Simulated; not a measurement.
## Nudged elastic band, with input and output: C2H8BBrSSi (part 2 of 2)

The same run, continued: C2H8BBrSSi, SMILES BC(C)(Br)[SiH2]S; RHF/def2-SVP. It belongs to a series of runs on one base structure; here: band between the two ends.

Geometry of the input (Å):
```
B  -0.4240  -1.5815  -1.0403
C  -0.0898  -0.4273  -0.0108
C  0.8797  -0.7495  1.1162
Br -2.0023  -0.6000  0.6888
Si 0.0558  1.3213  -0.7525
S  0.0601  2.8779  0.7345
H  -0.1737  -2.7165  -0.7492
H  -0.9000  -1.3203  -2.1080
H  1.8945  -0.7458  0.7071
H  0.6916  -1.7377  1.5344
H  0.8413  -0.0128  1.9176
H  1.3843  1.4188  -1.3977
H  -1.0223  1.5231  -1.7356
H  -1.2084  2.7211  1.1246
```

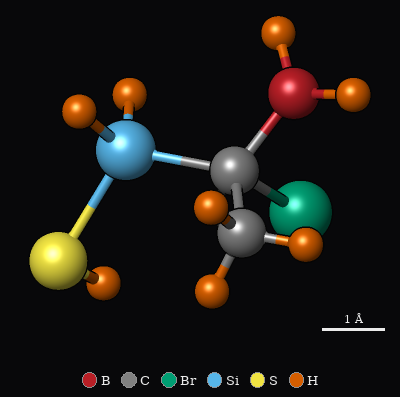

**Figure 1.** The input geometry (ball-and-stick view, seen at a tilt).

```
Total energy: -91521.72207846 eV, -3363.3612507320 hartree
Atom 0 at    -0.313732    -1.582617    -1.055371 Å, force     0.005776    -0.009056    -0.002521 eV/Å
Atom 1 at    -0.244190    -0.432209     0.040622 Å, force    -0.007156     0.003743     0.002827 eV/Å
Atom 2 at     0.870449    -0.762489     1.045875 Å, force    -0.001003    -0.001297    -0.006501 eV/Å
Atom 3 at    -2.001652    -0.455788     0.997879 Å, force     0.000932    -0.000027    -0.005615 eV/Å
Atom 4 at    -0.070763     1.301179    -0.735416 Å, force     0.010165    -0.001071     0.000654 eV/Å
Atom 5 at     0.040059     2.888228     0.712733 Å, force     0.003619    -0.001685    -0.004629 eV/Å
Atom 6 at    -0.770140    -2.653303    -0.779307 Å, force     0.006787     0.000946     0.003176 eV/Å
Atom 7 at     0.154564    -1.403979    -2.147717 Å, force    -0.011016     0.004610    -0.000537 eV/Å
Atom 8 at     1.836965    -0.777691     0.533256 Å, force     0.003776    -0.000091     0.003813 eV/Å
Atom 9 at     0.714740    -1.738447     1.506621 Å, force    -0.001362    -0.001077     0.001478 eV/Å
Atom 10 at     0.923373    -0.013786     1.835440 Å, force    -0.000413     0.001176     0.002722 eV/Å
Atom 11 at     1.226139     1.356718    -1.445229 Å, force    -0.000133    -0.002568    -0.002604 eV/Å
Atom 12 at    -1.184786     1.506216    -1.681934 Å, force    -0.002317     0.002733     0.000734 eV/Å
Atom 13 at    -1.194025     2.738868     1.201349 Å, force    -0.007655     0.003663     0.007004 eV/Å
Dipole moment:     0.187894    -0.235419    -0.144058 e Å
this run last wrote the band of iteration 13 to [file]
```

### The last band as extended XYZ (Å, eV, eV/Å)
```
14
Properties=species:S:1:pos:R:3:forces:R:3 image=0 energy=-91521.88497
B    -0.4240   -1.5815   -1.0403    0.0059  -0.0024  -0.0080
C    -0.0898   -0.4273   -0.0108    0.0009  -0.0026   0.0029
C     0.8797   -0.7495    1.1162   -0.0026   0.0009   0.0015
Br   -2.0023   -0.6000    0.6888    0.0040   0.0006  -0.0008
Si    0.0558    1.3213   -0.7525   -0.0015   0.0003   0.0036
S     0.0601    2.8779    0.7345    0.0011   0.0052   0.0013
H    -0.1737   -2.7165   -0.7492   -0.0050  -0.0010   0.0012
H    -0.9000   -1.3203   -2.1080   -0.0027  -0.0014   0.0013
H     1.8945   -0.7458    0.7071    0.0016   0.0007  -0.0005
H     0.6916   -1.7377    1.5344    0.0002   0.0001  -0.0012
H     0.8413   -0.0128    1.9176   -0.0019   0.0000   0.0013
H     1.3843    1.4188   -1.3977   -0.0005   0.0012  -0.0010
H    -1.0223    1.5231   -1.7356   -0.0001  -0.0016  -0.0016
H    -1.2084    2.7211    1.1246    0.0005  -0.0001   0.0000
14
Properties=species:S:1:pos:R:3:forces:R:3 image=1 energy=-91521.78857
B    -0.3534   -1.5799   -1.0622   -0.0049  -0.0026  -0.0059
C    -0.1644   -0.4307    0.0226    0.0186   0.0036  -0.0027
C     0.8699   -0.7569    1.0959   -0.0012   0.0006   0.0129
Br   -2.0145   -0.5163    0.8257   -0.0039  -0.0174  -0.0457
Si   -0.0149    1.3084   -0.7420    0.0190   0.0018  -0.0032
S     0.0663    2.8877    0.7188    0.0031  -0.0028   0.0009
H    -0.4502   -2.7167   -0.7007    0.0854  -0.0156   0.0206
H    -0.3653   -1.3296   -2.2352   -0.1381   0.0206  -0.0217
H     1.8612   -0.7729    0.6319    0.0062   0.0025   0.0278
H     0.6909   -1.7369    1.5378   -0.0057   0.0007   0.0089
H     0.8859   -0.0098    1.8883   -0.0106   0.0007   0.0138
H     1.2840    1.3831   -1.4471    0.0146   0.0055  -0.0025
H    -1.1304    1.5071   -1.6859    0.0129   0.0011   0.0000
H    -1.1781    2.7342    1.1809    0.0045   0.0013  -0.0033
14
Properties=species:S:1:pos:R:3:forces:R:3 image=2 energy=-91521.72208
B    -0.3137   -1.5826   -1.0554    0.0058  -0.0091  -0.0025
C    -0.2442   -0.4322    0.0406   -0.0072   0.0037   0.0028
C     0.8704   -0.7625    1.0459   -0.0010  -0.0013  -0.0065
Br   -2.0017   -0.4558    0.9979    0.0009   0.0000  -0.0056
Si   -0.0708    1.3012   -0.7354    0.0102  -0.0011   0.0007
S     0.0401    2.8882    0.7127    0.0036  -0.0017  -0.0046
H    -0.7701   -2.6533   -0.7793    0.0068   0.0009   0.0032
H     0.1546   -1.4040   -2.1477   -0.0110   0.0046  -0.0005
H     1.8370   -0.7777    0.5333    0.0038  -0.0001   0.0038
H     0.7147   -1.7384    1.5066   -0.0014  -0.0011   0.0015
H     0.9234   -0.0138    1.8354   -0.0004   0.0012   0.0027
H     1.2261    1.3567   -1.4452   -0.0001  -0.0026  -0.0026
H    -1.1848    1.5062   -1.6819   -0.0023   0.0027   0.0007
H    -1.1940    2.7389    1.2013   -0.0077   0.0037   0.0070
14
Properties=species:S:1:pos:R:3:forces:R:3 image=3 energy=-91521.73774
B    -0.3011   -1.5866   -1.0456   -0.0073   0.0012   0.0018
C    -0.2701   -0.4501    0.0516    0.0016  -0.0064   0.0085
C     0.8906   -0.7491    1.0228   -0.0024   0.0046  -0.0002
Br   -1.9777   -0.4409    1.0896    0.0062   0.0009   0.0016
Si   -0.1103    1.2845   -0.7391   -0.0149  -0.0020   0.0038
S     0.0180    2.8696    0.7070    0.0136   0.0088   0.0007
H    -1.0945   -2.4789   -1.0294   -0.0193   0.0054  -0.0154
H     0.5451   -1.5610   -1.8984    0.0266  -0.0068   0.0098
H     1.8393   -0.7518    0.4801    0.0006   0.0009  -0.0027
H     0.7686   -1.7220    1.5012    0.0021   0.0012  -0.0016
H     0.9487    0.0060    1.8054    0.0019   0.0009  -0.0011
H     1.1746    1.3428   -1.4685   -0.0028   0.0034   0.0005
H    -1.2386    1.4868   -1.6697   -0.0034  -0.0027   0.0007
H    -1.2056    2.7215    1.2218   -0.0024  -0.0095  -0.0065
14
Properties=species:S:1:pos:R:3:forces:R:3 image=4 energy=-91521.76402
B    -0.3094   -1.5700   -1.0657    0.0020  -0.0201  -0.0301
C    -0.2531   -0.4830    0.0702   -0.0133   0.0217   0.0137
C     0.8959   -0.7355    1.0618    0.0038  -0.0047  -0.0169
Br   -1.9741   -0.4449    1.0913    0.0059  -0.0038  -0.0005
Si   -0.1067    1.2536   -0.7463    0.0121  -0.0091   0.0041
S     0.0261    2.8441    0.6904    0.0053  -0.0047  -0.0075
H    -1.3167   -2.1193   -1.3981    0.0047   0.0263  -0.0113
H     0.7190   -1.8144   -1.6382   -0.0065  -0.0141   0.0186
H     1.8465   -0.7423    0.5239    0.0064   0.0034   0.0051
H     0.7827   -1.6996    1.5588    0.0033  -0.0008   0.0094
H     0.9390    0.0366    1.8275    0.0036   0.0079   0.0117
H     1.1732    1.3139   -1.4847   -0.0058  -0.0035  -0.0044
H    -1.2405    1.4421   -1.6709   -0.0100   0.0002  -0.0010
H    -1.1948    2.6896    1.2087   -0.0115   0.0013   0.0090
14
Properties=species:S:1:pos:R:3:forces:R:3 image=5 energy=-91521.77841
B    -0.3279   -1.5613   -1.0813   -0.0053  -0.0169   0.0005
C    -0.2260   -0.4787    0.0619    0.0046   0.0192   0.0024
C     0.8666   -0.7477    1.1029   -0.0014  -0.0012   0.0044
Br   -2.0000   -0.4414    0.9973   -0.0025  -0.0020  -0.0026
Si   -0.0507    1.2567   -0.7498   -0.0165  -0.0086   0.0067
S     0.0516    2.8465    0.6906    0.0154   0.0016   0.0011
H    -1.3259   -1.6889   -1.7261    0.0032   0.0111  -0.0123
H     0.6407   -2.2182   -1.3469    0.0081  -0.0057   0.0097
H     1.8389   -0.7711    0.6047   -0.0011   0.0014   0.0000
H     0.7184   -1.7114    1.5911    0.0000   0.0020  -0.0012
H     0.8950    0.0226    1.8721    0.0015  -0.0014  -0.0032
H     1.2502    1.3059   -1.4530    0.0004   0.0033  -0.0081
H    -1.1567    1.4530   -1.7045   -0.0040   0.0020   0.0041
H    -1.1873    2.7049    1.1698   -0.0026  -0.0047  -0.0015
14
Properties=species:S:1:pos:R:3:forces:R:3 image=6 energy=-91521.81779
B    -0.3541   -1.5743   -1.0713    0.0006  -0.0289  -0.0031
C    -0.1752   -0.4455    0.0269    0.0112   0.0096   0.0015
C     0.8499   -0.7489    1.1173    0.0032   0.0011   0.0027
Br   -2.0170   -0.5213    0.8477    0.0089  -0.0196  -0.0133
Si   -0.0009    1.2903   -0.7499   -0.0094   0.0097   0.0031
S     0.0858    2.8686    0.7079    0.0053   0.0081   0.0017
H    -1.1335   -1.4265   -1.9663    0.0236   0.0415  -0.0389
H     0.3196   -2.5652   -1.0261   -0.0495  -0.0469   0.0517
H     1.8465   -0.7754    0.6682    0.0087   0.0086  -0.0016
H     0.6650   -1.7214    1.5737    0.0094   0.0012  -0.0060
H     0.8520    0.0069    1.9013    0.0065   0.0012   0.0005
H     1.3120    1.3390   -1.4329   -0.0043   0.0147  -0.0048
H    -1.0936    1.5031   -1.7150   -0.0075   0.0036   0.0039
H    -1.1695    2.7416    1.1475   -0.0066  -0.0040   0.0027
14
Properties=species:S:1:pos:R:3:forces:R:3 image=7 energy=-91521.88486
B    -0.4192   -1.5821   -1.0420    0.0012   0.0047  -0.0177
C    -0.0939   -0.4276   -0.0093    0.0104  -0.0107   0.0013
C     0.8757   -0.7483    1.1185    0.0053  -0.0101  -0.0035
Br   -2.0045   -0.6041    0.6881   -0.0107  -0.0019   0.0023
Si    0.0505    1.3198   -0.7532    0.0160   0.0002   0.0009
S     0.0709    2.8798    0.7300   -0.0181   0.0015   0.0069
H    -0.8914   -1.3208   -2.1118   -0.0038  -0.0008   0.0083
H    -0.1674   -2.7173   -0.7531   -0.0029   0.0021   0.0080
H     1.8916   -0.7362    0.7115   -0.0085   0.0026   0.0066
H     0.6931   -1.7401    1.5311    0.0007   0.0054  -0.0008
H     0.8303   -0.0164    1.9239    0.0004   0.0036  -0.0043
H     1.3767    1.4117   -1.4036    0.0017   0.0038  -0.0064
H    -1.0302    1.5227   -1.7332   -0.0030  -0.0004   0.0039
H    -1.1952    2.7296    1.1319    0.0114  -0.0002  -0.0054
```

### Summary

| quantity | value |
| --- | --- |
| outcome | converged |
| highest image above the start | 0.163 eV |
| highest image above the end | 0.163 eV |
| wall time | 3.5 min (CPU time 6.7 min) |
| peak memory | 0.51 GiB |

### Notes

Whether the highest image is a saddle point, and of what order, was not checked.

Hardware used: 2 threads of Intel Xeon 6975P-C (Granite Rapids). The host was shared, and the program was a development build.
